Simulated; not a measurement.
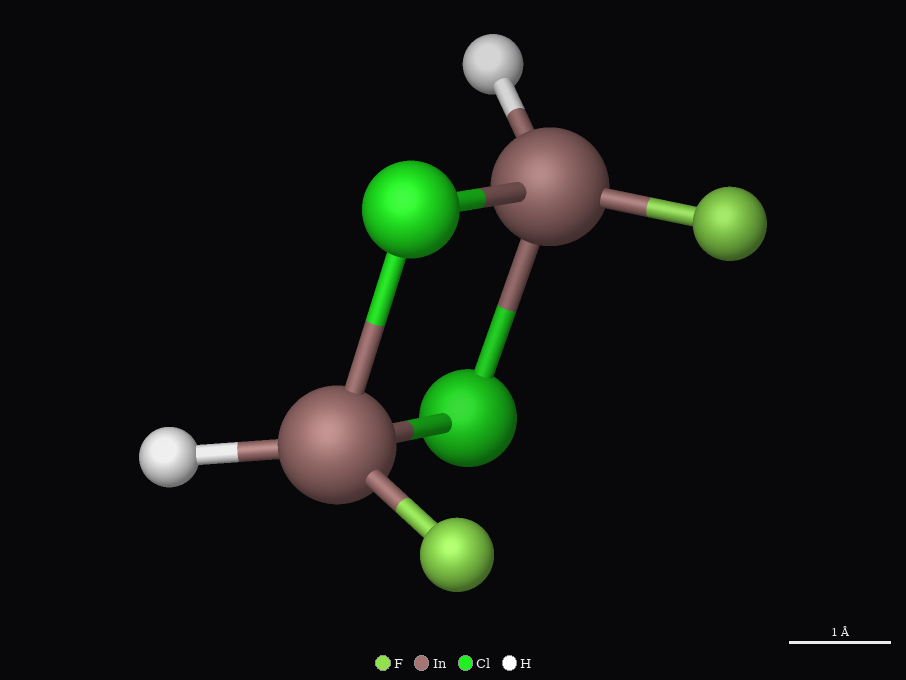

The structure as it stands in the input.

Input:

```yaml
crystal:
  periodic: [false, false, false]
  atoms:
    - {symbol: F, position_ang: [2.457488, -1.574551, 0.048101]}
    - {symbol: In, position_ang: [1.798913, 0.238346, 0.142559]}
    - {symbol: Cl, position_ang: [0.107511, 0.287888, -1.724380]}
    - {symbol: In, position_ang: [-1.815448, -0.032267, -0.127908]}
    - {symbol: F, position_ang: [-2.177003, -1.921555, -0.298543]}
    - {symbol: Cl, position_ang: [-0.132214, 0.020078, 1.746318]}
    - {symbol: H, position_ang: [2.629666, 1.696851, 0.312946]}
    - {symbol: H, position_ang: [-2.868923, 1.285220, -0.099093]}
basis:
  gaussian: {orbitals: def2-SVP}
magnetization: {spin_polarized: true, initial_magnetization: 0}
hamiltonian: {xc: {name: PBE}, dispersion: d3bjatm}
md: {timestep: 0.5 fs, n_steps: 30, ensemble: nvt_langevin, temperature: 1000, initial_velocities: maxwell_boltzmann, friction: 0.01, seed: 314}
```

Command:

```sh
dft run in.yaml --threads 2 --pin off --events-out ev --progress --plain --max-ram 22528MiB --backend cpu
```

Output (its end):

```
mean field -40835.80980391 eV, -1500.6883307877 hartree, gradient 2.6e-5 eV, S^2 0.000000; 1 other end points of the search recorded, 0 dependent functions left out
the calculation of the forces begins
reference -40835.80986996 eV, -1500.6883332148 hartree; 48, 48 occupied and 78, 78 virtual orbitals, 1434 factors
md step    30: t =    15.00 fs  T =   635.4 K  F+E_penalty+E_count = -40836.04962789 eV  E_kin = 0.657030 eV  (32 SCF iters)
Total energy: -40836.04969394 eV, -1500.6971465835 hartree
Atom 0 at     2.655645    -1.638071     0.114707 Å, force    -0.705109     1.804443     0.073192 eV/Å
Atom 1 at     1.831722     0.270829     0.185670 Å, force     0.722443    -2.299181    -0.266665 eV/Å
Atom 2 at     0.123754     0.261639    -1.726135 Å, force     0.021952    -0.087475    -0.622572 eV/Å
Atom 3 at    -1.844247    -0.044374    -0.193304 Å, force    -0.414956    -1.702775     0.089753 eV/Å
Atom 4 at    -2.244081    -2.070058    -0.260588 Å, force     0.199381     1.795170    -0.082506 eV/Å
Atom 5 at    -0.142807    -0.001130     1.666555 Å, force     0.145699    -0.223363     0.987802 eV/Å
Atom 6 at     2.323587     1.848272     0.210784 Å, force     0.461594     0.672486     0.070878 eV/Å
Atom 7 at    -2.459042     1.483004     0.225378 Å, force    -0.431003     0.040695    -0.249882 eV/Å
Dipole moment:    -0.169211     1.038647     0.003757 e Å
```

Self-consistency was reached.

Cost: the run behind this (8 atoms in its input) took 1.8 min of wall time on 2 threads of AMD EPYC 7R13. The host was shared, and the program was a development build.
